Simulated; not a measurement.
# k-point convergence of GW for InSe (GaSe-type monolayer)

Wanted: mesh convergence of the gap correction in InSe (GaSe-type monolayer).

Method: G0W0 on PBE, plane waves, PAW; PAW set soft_1.

**1. The structure**

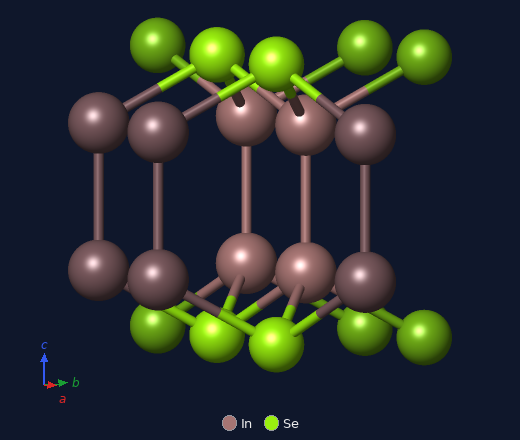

Start, viewed from the side, with the c axis up; indium brown, selenium green. 2×1×1 cells are drawn. Some periodic images of atoms are drawn too.

The cell holds 4 atoms: 2 In and 2 Se. Cell: a = 4.085 Å, b = 4.085 Å, c = 33.900 Å, α = 90.0°, β = 90.0°, γ = 120.0°. Vacuum lies along c.

The structure was relaxed with PBE. The runs that relaxed it are not among those shown. The Coulomb interaction is cut off across the vacuum.

**2. The 3×3×1 mesh**

Now the one-shot GW correction: screening in the RPA, then the self-energy of the levels asked for. This step takes PAW set soft_1 files.

Input file input.yaml:

```yaml
crystal:
  lattice:
    - [4.0850824946, 0.0, 0.0]
    - [-2.0425412473, 3.5377852169, 0.0]
    - [0.0, 0.0, 33.9]
  atoms:
    - { symbol: In, position: [0.3333333333, 0.6666666667, 0.5416640231] }
    - { symbol: In, position: [0.3333333333, 0.6666666667, 0.4583359769] }
    - { symbol: Se, position: [0.6666666667, 0.3333333333, 0.5792476099] }
    - { symbol: Se, position: [0.6666666667, 0.3333333333, 0.4207523901] }
  periodic: [true, true, false]
kpoints:
  mp_grid: { grid: [3, 3, 1] }
hamiltonian:
  xc: pbe
  pseudopotentials: { kind: paw, paw: { folder: soft_1 } }
scf:
  occupations: { method: fixed }
gw:
  n_empty_bands: 596
  ecut_chi: 66.0
  qp_bands: [v2, c2]
  qp_kpoints: band_edges
  screening: { model: contour_deformation }
```

Run with:

```bash
dft run input.yaml --threads 2 --pin off --max-ram 73728MiB --backend cuda --events-out ev --progress --plain --runs-dir out --devices 1 --max-vram 13GiB
```

Numbers of over 12 decimals in the logs are rounded to 6 here.

Log:

```text
GPUs: using 1 of 1 available (devices: 1).
Engine: dft, x86_64-unknown-linux-gnu
Pseudopotentials: kind: paw
Pseudopotential: In, paw, valence charge 13, recommended cutoff 420 eV (normal), soft_1/In.paw
Pseudopotential: Se, paw, valence charge 16, recommended cutoff 420 eV (normal), soft_1/Se.paw
Functional definition: PBE
  parameter kappa = 0.804
  parameter beta = 0.066725
  exchange = pbe_x(kappa = kappa, mu = beta*pi^2/3)
  correlation = pbe_c(beta = beta)
device memory: the entry about to start is reckoned to put 3.0 GiB on a device that reports 47.8 GiB free (of which the cap on the GPU budget leaves the run 13.0 GiB)
GPU FFT provider: cuFFT
GPU libraries: cuBLAS 13.8.2, cuFFT 12.4.0, cuSOLVER 12.3.4
Crystal: 4 atoms, lattice volume = 489.928 Å³
Basis set: ecut = 420 eV, 9533 PW (Γ)
Bands: 35, of which v1, the nominal top of the filled ones, is band 29 counted from 1 (28 counted from 0)
Symmetry: 12 space group operations
Space group: P-6m2 (ITA 187), of the structure as read, at distance tolerance 7.9e-5 Å
k-points: 3 of 9 (time reversal used)
Non-local potential: In, projectors of the file, l = 0: 2, l = 1: 2, l = 2: 2, l = 3: 1
Non-local potential: Se, projectors of the file, l = 0: 2, l = 1: 2, l = 2: 3, l = 3: 1
PAW form: soft (Blöchl's): semilocal exchange-correlation on the pseudo side does not see the compensation charge
PAW one-centre angular grid: In, 590 points (default); XC on 64 Gauss nodes
PAW one-centre angular grid: Se, 590 points (default); XC on 64 Gauss nodes
Initial density: superposition of atomic densities (neutral atoms: chi_scale 0, normalization atom)
Initial wavefunctions: pseudopotential atomic-orbital guess
GPU buffer pool allocated for 216000 grid points (all kernels)
GPU transforms: local potential and band sums: pruned to the plane-wave sphere, on 27×27×225
Functional: x = pbe(κ = 0.804, μ = 0.219515), c = pbe(β = 0.066725)
SCF iter   1: F=—  HF=-22136.330753 eV  |F-HF|=—  |Δ(HF+E_count)|=         —  Δρ=1.50e-2  dr2=2.28e0  ethr=3.10e-3  ⟨swp⟩=6.3  Hψ=425  notcnv=0  defer=12
preconditioner: auto → Resta (q_TF=auto, 1.912 Å⁻¹)  ε∞=1.6  [insulator: Δε(μ)=1.618 eV  Ē_g=13.507 eV  n_scr=62 (ndim 8)  ℏωp=10.3 eV  f_vac=0.731  ε∞_Penn≈1.6  vacuum switching on, ρ_ref=1.3e-2 e/Å³]
SCF iter   2: F=—  HF=-22135.917874 eV  |F-HF|=—  |Δ(HF+E_count)|=   4.13e-1  Δρ=8.01e-3  dr2=8.59e-1  ethr=3.10e-3  ⟨swp⟩=4.3  Hψ=213  notcnv=0  defer=12
SCF iter   3: F=—  HF=-22135.804662 eV  |F-HF|=—  |Δ(HF+E_count)|=   1.13e-1  Δρ=4.61e-3  dr2=1.54e-1  ethr=1.48e-3  ⟨swp⟩=4.0  Hψ=172  notcnv=0  defer=12
SCF iter   4: F=—  HF=-22135.795711 eV  |F-HF|=—  |Δ(HF+E_count)|=   8.95e-3  Δρ=1.86e-3  dr2=2.10e-2  ethr=2.66e-4  ⟨swp⟩=3.0  Hψ=150  notcnv=0  defer=12
SCF iter   5: F=—  HF=-22135.795173 eV  |F-HF|=—  |Δ(HF+E_count)|=   5.38e-4  Δρ=3.95e-4  dr2=7.13e-4  ethr=3.63e-5  ⟨swp⟩=3.0  Hψ=159  notcnv=0  defer=12
SCF iter   6: F=—  HF=-22135.795614 eV  |F-HF|=—  |Δ(HF+E_count)|=   4.41e-4  Δρ=1.10e-4  dr2=4.23e-5  ethr=1.23e-6  ⟨swp⟩=3.0  Hψ=216  notcnv=0  defer=12
SCF iter   7: F=—  HF=-22135.795646 eV  |F-HF|=—  |Δ(HF+E_count)|=   3.21e-5  Δρ=3.36e-5  dr2=3.87e-6  ethr=7.30e-8  ⟨swp⟩=3.3  Hψ=222  notcnv=0  defer=12
SCF iter   8: F=—  HF=-22135.795652 eV  |F-HF|=—  |Δ(HF+E_count)|=   5.40e-6  Δρ=6.16e-6  dr2=2.14e-7  ethr=6.67e-9  ⟨swp⟩=2.3  Hψ=195  notcnv=0  defer=12
SCF iter   9: F=-22135.795651 eV  HF=-22135.795651 eV  |F-HF|=4.14e-8  |Δ(HF+E_count)|=   3.06e-7  Δρ=4.79e-6  dr2=7.08e-8  ethr=1.72e-10  ⟨swp⟩=17.3  Hψ=576  notcnv=0
SCF 1 converged in 9 iterations: F = -22135.795651 eV  dr2 = 7.08e-8
[...]
device memory: the entry about to start is reckoned to put 4.0 GiB on a device that reports 47.7 GiB free (of which the cap on the GPU budget leaves the run 13.0 GiB)
NSCF: frozen V_eff on 3 k-points
[...]
device memory: the entry about to start is reckoned to put 6.7 GiB on a device that reports 44.2 GiB free (of which the cap on the GPU budget leaves the run 13.0 GiB)
NSCF: frozen V_eff on 3 k-points
G₀W₀ screening: q 1/3
[... further progress lines ...]
device memory: the entry about to start is reckoned to put 1.3 GiB on a device that reports 40.2 GiB free (of which the cap on the GPU budget leaves the run 13.0 GiB)
NSCF: frozen V_eff on 1 k-points
SCF converged after 9 iterations
Free energy (F): -22135.795651 eV
Harris-Foulkes:  -22135.795651 eV  (|F-HF|=4.14e-8)
Internal energy: -22135.795651 eV  (E = F + TS)
E sigma→0 (E₀):  -22135.795651 eV
Fermi energy:    -5.932287 eV
--- Per-component energies (eV) ---
  E_band       = -1628.692097
  E_kinetic    = 657.063060
  E_local      = -132211.027232  (includes V_loc(G=0)·N_el)
  E_nonlocal   = -54.388296
  E_hartree    = 65634.521344
  E_xc         = -454.874725
  E_vxc        = -357.788729  (∫ρ·V_xc dr)
  E_paw        = -12679.370222  (= ΣΔE_a)
  E_vpaw       = -931.610699  (= ΣTr[D̂ρ^β])
  E_aug_tail   = -0.000463  (compensation charges beyond the density's cutoff)
  E_ewald      = 56972.280883
  E_smearing   = -0.000000  (= −TS)
  E_closure    = -0.000000  (closes the sum)
  Σ components = -22135.795651   (vs F -22135.795651, Δ=0.00e0)
--- Band table (eV) ---
  k-point 0: bands = [... 25 lower, -6.4299, -6.3559, -6.3559, -5.9323, -4.4725, -3.2585, -1.0114 (-1.0114°), -1.0114 (-1.0114°), ... 2 higher]
  k-point 1: bands = [... 25 lower, -7.5466, -7.2158, -7.0607, -6.2263, -3.4295, -3.4158, -1.4129, -1.1783, ... 2 higher]
  k-point 2: bands = [... 25 lower, -8.5901, -7.5840, -7.1344, -6.9453, -3.2760, -2.9179, -1.8722, -0.8247, ... 2 higher]
  ° read free of the cell's end (the report's vacuum.weakly_bound_levels)
--- G₀W₀: contour deformation, 7 samples at zero and on the imaginary axis and 1 off it, 9 q-points, 596 empty bands' worth ---
  eigenvalues of the whole cell's RPA ε∞ on this k-mesh (on a slab, of 1 + 4πα/V) = 1.2089, 3.9322, 3.9322; static W/v taken at q = 0 is 0.428865
  gw.qp_kpoints: band_edges: 2 of 3 stored k-points solved, in 1 pass; an edge of the gap read off the rows below is read off those points alone
    valence top: of the k-points left out ik 2 came nearest to being solved in a further pass, in band 29 (counted from 1, as in the quasiparticle table): it holds the edge there only if its correction is more favourable than any solved in that band by at least 1.013 eV; those differ by 0.116 eV
    conduction bottom: of the k-points left out ik 2 came nearest to being solved in a further pass, in band 30 (counted from 1, as in the quasiparticle table): it holds the edge there only if its correction is more favourable than any solved in that band by at least 1.144 eV; those differ by 0.053 eV
    ik  band        ε_KS         Σx   Σc(E_QP)       V_xc       Z   E_QP_lin       E_QP  E_QP is
     0    28     -6.3559   -18.1439     2.1965   -15.4994  0.7091    -6.8121    -6.8039  root
     0    29     -5.9323   -14.8120     1.2262   -13.2960  0.7237    -6.2247    -6.2221  root
     0    30     -4.4725    -9.8276    -3.0830   -13.1876  0.7429    -4.1933    -4.1955  root
     0    31     -3.2585    -7.7515    -3.7997   -11.9395  0.7235    -2.8834    -2.8702  root
     1    28     -7.0607   -17.5283     2.3311   -14.7052  0.7009    -7.5643    -7.5526  root
     1    29     -6.2263   -15.3724     1.4640   -13.5031  0.7226    -6.6373    -6.6316  root
     1    30     -3.4295    -6.8599    -3.4681   -10.5525  0.7480    -3.2033    -3.2050  root
     1    31     -3.4158   -10.1999    -3.4215   -14.0410  0.7383    -2.9902    -2.9962  root
```

Wall time 17 s (1 × NVIDIA H100 80GB HBM3 (shared by 6 runs) with 2 threads of AMD EPYC 7R13 (Zen 3), shared host); peak memory 1.8 GiB.

The column dr2 measures how far the density is from self-consistency, as an energy; F and HF (Harris–Foulkes) agree once it is small.

Numbers from this step:

```yaml
bands_summed: 625
plane_waves_in_the_screening_matrix: 615
q_points_in_the_mesh: 9
g0w0_gap_on_the_mesh: 2.027 eV
k_of_the_valence_top: 0, 0, 0
k_of_the_conduction_bottom: 0, 0, 0
starting_gap_on_the_mesh: 1.460 eV
z_at_the_valence_top: 0.7237
z_at_the_conduction_bottom: 0.7429
least_direct_g0w0_gap_on_the_computed_points: 2.027 eV
```

The gap on the mesh goes from 1.46 eV to 2.03 eV, a correction of +0.57 eV. Between the two edge states, bare exchange in place of the xc potential would open the gap by 4.88 eV, and correlation takes back 4.31 eV.

**3. The 6×6×1 mesh**

Only the mesh changes. It samples the long-range screening, which converges on its own terms.

Changes to input.yaml since step 2:

```diff
@@ -12,3 +12,3 @@
 kpoints:
-  mp_grid: { grid: [3, 3, 1] }
+  mp_grid: { grid: [6, 6, 1] }
 hamiltonian:
```

Log:

```text
GPUs: using 1 of 1 available (devices: 1).
[...]
GPU FFT provider: cuFFT
GPU libraries: cuBLAS 13.8.2, cuFFT 12.4.0, cuSOLVER 12.3.4
Crystal: 4 atoms, lattice volume = 489.928 Å³
Basis set: ecut = 420 eV, 9533 PW (Γ)
Bands: 35, of which v1, the nominal top of the filled ones, is band 29 counted from 1 (28 counted from 0)
[... 1 set-up line as in the run before ...]
[...]
k-points: 7 of 36 (time reversal used)
[...]
GPU buffer pool allocated for 216000 grid points (all kernels)
[...]
SCF iter   1: F=—  HF=-22136.565390 eV  |F-HF|=—  |Δ(HF+E_count)|=         —  Δρ=1.43e-2  dr2=2.03e0  ethr=3.10e-3  ⟨swp⟩=6.6  Hψ=988  notcnv=0  defer=28
[...]
SCF iter   9: F=-22136.091155 eV  HF=-22136.091155 eV  |F-HF|=1.40e-8  |Δ(HF+E_count)|=   4.31e-7  Δρ=2.97e-6  dr2=2.90e-8  ethr=1.72e-10  ⟨swp⟩=18.0  Hψ=1602  notcnv=0
SCF 1 converged in 9 iterations: F = -22136.091155 eV  dr2 = 2.90e-8
[...]
0    28     -6.4548   -17.8006     1.7372   -15.4982  0.7328    -7.0295    -7.0200  root
     0    29     -6.0022   -15.2630     1.2995   -13.3301  0.7389    -6.6470    -6.6355  root
     0    30     -4.5363   -10.0034    -2.6867   -13.2199  0.7689    -4.0010    -4.0065  root
     0    31     -3.3182    -8.0588    -3.3470   -11.9514  0.7715    -2.7711    -2.7727  root
     1    28     -6.7128   -17.5877     1.8143   -15.1820  0.7297    -7.3154    -7.3041  root
     1    29     -5.9366   -15.5411     1.3037   -13.6012  0.7409    -6.5841    -6.5728  root
     1    30     -3.6258   -10.7541    -2.9585   -14.3535  0.7584    -2.9748    -2.9849  root
     1    31     -2.6144    -7.4602    -3.5226   -11.5105  0.7651    -2.0803    -2.0868  root
[...]
6    28     -7.2109   -16.7726     2.2525   -13.8624  0.7015    -7.8885    -7.8686  root
     6    29     -7.0088   -14.7546     1.3261   -12.7056  0.7438    -7.7477    -7.7316  root
     6    30     -3.3397    -6.7876    -3.0560   -10.1730  0.7707    -3.0076    -3.0102  root
     6    31     -2.9848   -10.4629    -3.4138   -14.5992  0.7562    -2.2472    -2.2624  root
[key lines of the parts left out:]
SCF converged after 9 iterations
Free energy (F): -22136.091155 eV
Fermi energy:    -5.936626 eV
```

The job ended after 47 s (1 × NVIDIA H100 80GB HBM3 (shared by 6 runs) with 2 threads; peak memory 2.5 GiB).

Numbers from this step:

```
bands summed                                 : 625
plane waves in the screening matrix          : 615
q-points in the mesh                         : 36
G0W0 gap on the mesh                         : 2.566 eV
k of the valence top                         : 0, 0.1667, 0
k of the conduction bottom                   : 0, 0, 0
starting gap on the mesh                     : 1.400 eV
Z at the valence top                         : 0.7409
Z at the conduction bottom                   : 0.7689
least direct G0W0 gap on the computed points : 2.629 eV
```

Against the run with 3×3×1 mesh, 596 empty bands, screening to 66 eV, PAW set soft_1 files, the gap moves by +0.54 eV, while the start moved by −0.06 eV. A band edge is found at another k point on this mesh.

**4. The 9×9×1 mesh**

Changes to input.yaml since step 3:

```diff
@@ -12,3 +12,3 @@
 kpoints:
-  mp_grid: { grid: [6, 6, 1] }
+  mp_grid: { grid: [9, 9, 1] }
 hamiltonian:
```

Log:

```text
GPUs: using 1 of 1 available (devices: 1).
[...]
GPU FFT provider: cuFFT
GPU libraries: cuBLAS 13.8.2, cuFFT 12.4.0, cuSOLVER 12.3.4
Crystal: 4 atoms, lattice volume = 489.928 Å³
Basis set: ecut = 420 eV, 9533 PW (Γ)
Bands: 35, of which v1, the nominal top of the filled ones, is band 29 counted from 1 (28 counted from 0)
[... 1 set-up line as in the run before ...]
[...]
k-points: 12 of 81 (time reversal used)
[...]
1    31     -2.7554    -8.4418    -3.4176   -12.4604  0.7679    -2.1482    -2.1544  root
[...]
11    28     -7.2140   -16.7786     2.2350   -13.8634  0.7059    -7.9146    -7.8942  root
    11    29     -7.0113   -14.7610     1.3043   -12.7062  0.7474    -7.7776    -7.7618  root
    11    30     -3.3421    -6.7925    -3.0309   -10.1731  0.7750    -2.9898    -2.9924  root
    11    31     -2.9875   -10.4497    -3.3987   -14.6001  0.7594    -2.2215    -2.2360  root
[key lines of the parts left out:]
SCF converged after 9 iterations
Free energy (F): -22136.096706 eV
Fermi energy:    -5.941191 eV
```

Elapsed: 1.9 min, on 1 × NVIDIA H100 80GB HBM3 (shared by 6 runs) with 2 threads; peak memory 3.4 GiB.

Numbers from this step:

| Property | Result |
| --- | --- |
| bands summed | 625 |
| plane waves in the screening matrix | 615 |
| G0W0 gap on the mesh | 2.626 eV |
| k of the valence top | 0, 0.1111, 0 |
| k of the conduction bottom | 0, 0, 0 |
| starting gap on the mesh | 1.402 eV |
| least direct G0W0 gap on the computed points | 2.690 eV |

Against the run with 6×6×1 mesh, 596 empty bands, screening to 66 eV, PAW set soft_1 files, the gap moves by +0.06 eV. A band edge is found at another k point on this mesh.

**5. The meshes together**

Times are wall times on 1 × NVIDIA H100 80GB HBM3 (shared by 6 runs) with 2 threads of AMD EPYC 7R13 (Zen 3), shared host, good to a factor of about two.

```csv
mesh,points,irreducible,start (eV),G0W0 (eV),shift (eV),mean of 1 + 4πα/V (set by the cell height),time
3×3×1,9,3,1.460,2.027,+0.567,3.02,17 s
6×6×1,36,7,1.400,2.566,+1.166,2.22,47 s
9×9×1,81,12,1.402,2.626,+1.224,2.14,1.9 min
```

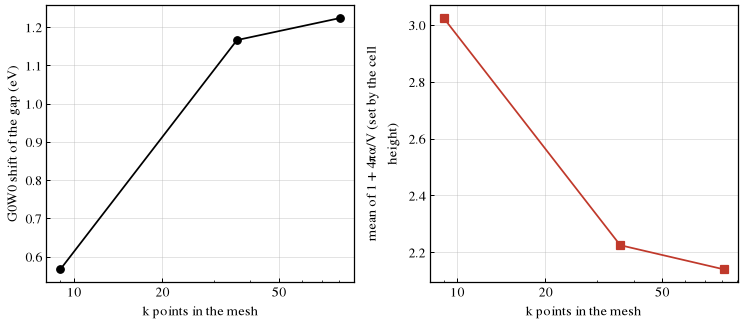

Shift and screening against the mesh.

**6. Results**

| Quantity | Value |
| --- | --- |
| 3×3×1 | 2.027 eV (shift +0.567) |
| 6×6×1 | 2.566 eV (shift +1.166) |
| 9×9×1 | 2.626 eV (shift +1.224) |
| settings | PBE start, 596 empty bands, 66 eV |

What this shows: The shift is +0.57 eV on 3×3×1 and +1.22 eV on 9×9×1. On 9×9×1 the edges lie at (0.000, 0.111, 0.000) and Γ, on 6×6×1 at (0.000, 0.167, 0.000) and Γ, so these two shifts belong to different pairs of states. The mean of 1 + 4πα/V (set by the cell height) ranges from 2.14 to 3.02 and ends at 2.14; the coarsest mesh overstates it. The starting gap changes too, by 0.06 eV, since the meshes hold different points and converge the density differently. From 9 to 81 points the time grows 6.8-fold. Bands and cutoff are modest here, so the values stand off the basis limit. The many-body steps are scalar-relativistic: spin-orbit coupling is not in them.

[Paths, hosts, dates, memory and timing lines, banners, echoed tables and standing remarks are left out of the program output.]

[Logs are printed without paths, hosts, clocks, repeated set-up lines and the standing remarks that a program may print on its own settings, such as how far it seeks lower states.]

[Runs of the session that timed out or met a known fault of the program may be left out.]

[Cells called generated may have been cut or substituted from an entry of the Crystallography Open Database or the Materials Project.]

[Hosts, paths, dates, database ids (printed as entryN), source tags and the programs' standing remarks are cut or masked in the printed files.]
